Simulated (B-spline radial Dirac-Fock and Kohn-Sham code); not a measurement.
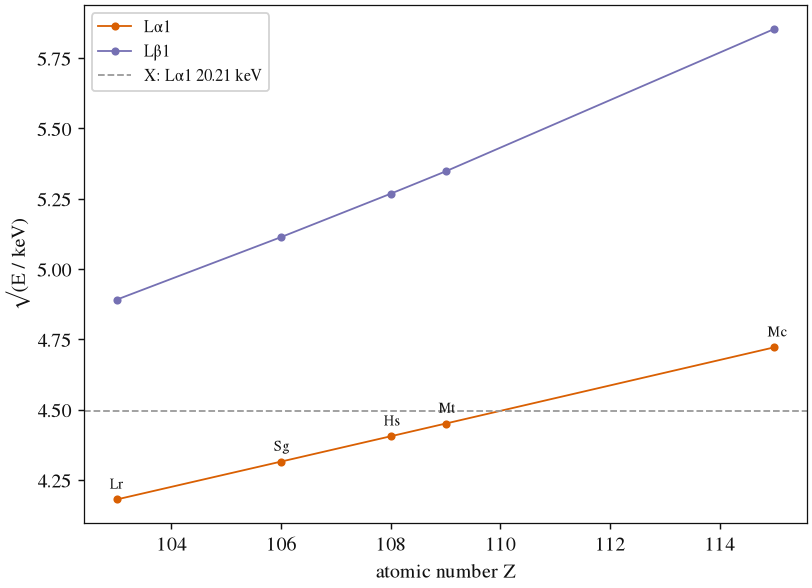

A Moseley plot: square roots of X-ray line energies of free neutral atoms against atomic number. Computed with a radial B-spline solver: Dirac–Fock ΔSCF (average of configuration, Fermi nucleus, Breit and QED terms, no correlation).

The dashed line marks the Lα1 energy of an element X that is left out of the plot. Which element is it?

Darmstadtium, Z = 110: Lα1 = 20.21 keV falls between Mt (19.81 keV) and Mc (22.30 keV), and √E is nearly linear in Z.
